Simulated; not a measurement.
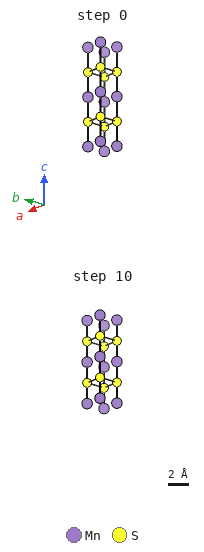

The structure of solid MnS (a generated structure, set up in P6/mmm) (coarse preliminary run) before (top) and after (bottom) a relaxation, at one scale.

A ball-and-stick model of the cell of the calculation, seen from a free direction.

All numbers below come from DFT PBE, scalar-relativistic, plane waves, PAW. Set-up: plane-wave cutoff 420 eV; k-point mesh 6 × 6 × 4; occupations gaussian; smearing width 0.1 eV; collinear spin; cell and atoms relaxed; force threshold 0.04 eV/Å; at most 70 steps.

What changed between the two?

No atom moves by more than 0.005 Å relative to the cell. The drawn cell changes as follows: a = b 2.938 → 3.026 Å (+3.0 %), c 5.119 → 4.286 Å (−16.3 %); the volume changes by −11.2 %. Some distances before and after: Mn–S 2.560 → 2.143 Å. The space group stays P6/mmm (No. 191). Over 9 accepted moves (10 points after the start) the energy falls by 251 meV per atom. All forces vanish by symmetry, so only the cell relaxes. Pressure: −7.66 GPa at the start and −0.10 GPa at the end. The SCF was repeated once at an unchanged geometry on a basis and grid sized afresh for the cell, which shifted the energy by 0.4 meV per atom at most.

Cost: the PBE cell relaxation behind this (2 atoms in its input) needed 25 s of wall time on one thread of Intel Xeon Platinum 8488C (Sapphire Rapids), with a peak memory of 0.34 GiB. Launch command: `dft run input.yaml --threads 1 --pin off --max-ram 2048MiB --backend cpu --events-out ev --progress --plain --runs-dir out`. The host was shared, so the time is rough. The program was a development build.
